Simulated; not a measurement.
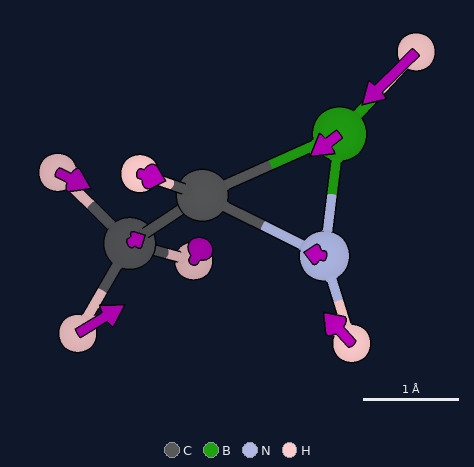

This is a relaxation of C2H6BN. The starting structure is drawn; purple arrows show the displacements, 20 times their true length. The two geometries are superimposed by the best rigid fit.

The picture is a ball-and-stick view, seen at a tilt.

The start comes from PBE-D4/def2-SVP.

All numbers below come from RKS PBE0-D4/def2-TZVP.

Input file:
```yaml
crystal:
  periodic: [false, false, false]
  atoms:
    - {symbol: C, position_ang: [-0.878194, 0.721177, -0.591976]}
    - {symbol: C, position_ang: [-0.191241, -0.495880, 0.000059]}
    - {symbol: B, position_ang: [0.737779, -0.456835, 1.282016]}
    - {symbol: N, position_ang: [1.285282, -0.532898, 0.041128]}
    - {symbol: H, position_ang: [-0.863707, 0.716736, -1.704987]}
    - {symbol: H, position_ang: [-1.943481, 0.751396, -0.280895]}
    - {symbol: H, position_ang: [-0.403225, 1.664752, -0.252735]}
    - {symbol: H, position_ang: [-0.672156, -1.454051, -0.293948]}
    - {symbol: H, position_ang: [0.981565, -0.389309, 2.458973]}
    - {symbol: H, position_ang: [2.030479, -0.576288, -0.654635]}
basis:
  gaussian: {orbitals: def2-TZVP}
hamiltonian: {xc: pbe0, dispersion: d4}
relax: {f_tol: 0.005, max_steps: 150}
```

**What did the optimiser do to the structure, and how much energy did it gain?**

The largest move after the best rigid fit is that of H9, 0.041 Å. By element the largest moves are H 0.041 Å, B 0.021 Å, N 0.013 Å, C 0.011 Å. Some distances before and after: C2–B3 1.584 → 1.564 Å, B3–H9 1.204 → 1.184 Å, C1–H5 1.113 → 1.096 Å, N4–H10 1.020 → 1.004 Å. The energy falls by 0.045 eV in 4 geometry steps. Largest force component: 0.54 eV/Å at the start, 0.0042 eV/Å at the end.

A run of the PBE0-D4/def2-TZVP relaxation behind this (10 atoms in its input) took 19 s on 2 threads of Arm Neoverse V1. The command was `dft run in.yaml --threads 2 --pin off --events-out ev --progress --plain --max-ram 4352MiB`. The host was shared with other jobs. The program was a development build.
